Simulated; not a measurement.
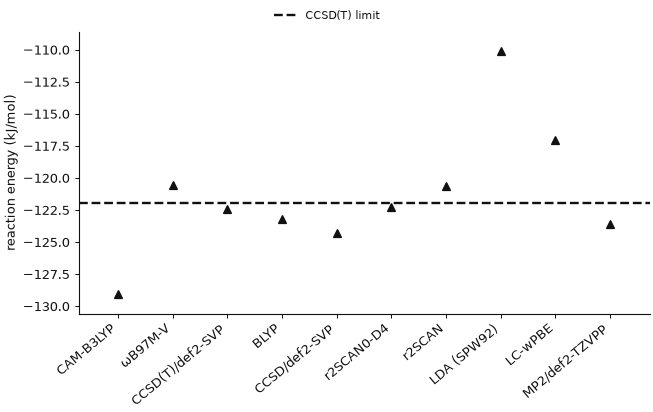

Electronic reaction energy of CH₆F₂Si₂ (F[SiH2]C[SiH2]F) + GeH₄O ([OH][GeH3]) → GeSiH₅OF (F[SiH2][O][GeH3]) + CH₅FSi (C[SiH2]F) (SMILES in brackets) at several levels (functionals in def2-TZVPP unless a basis is named), isolated molecules at PBE0-D4 triple-zeta geometries, minima by their frequencies, no zero-point or thermal terms. The line is frozen-core CCSD(T) at the basis limit (MP2 extrapolated from triple and quadruple zeta, plus CCSD(T) less MP2 in a smaller set). No dispersion term is added to CAM-B3LYP, BLYP, r2SCAN and LC-wPBE. The distance of CCSD(T)/def2-SVP, CCSD/def2-SVP and MP2/def2-TZVPP to the limit includes basis error.

Q: What range do the values span, the line included?

A: From −129.1 kJ/mol (CAM-B3LYP) to −110.1 kJ/mol (LDA (SPW92)).

Q: Which level comes closest to the line (CCSD(T) limit), and which misses most?

A: Closest r2SCAN0-D4 (−122.2 kJ/mol), against −122.0 kJ/mol; farthest LDA (SPW92) (−110.1 kJ/mol).

Caveats: no scalar relativity up to krypton; outer-core shells are correlated without core-valence functions, which makes the correlated values less sure; one conformer of each flexible molecule.
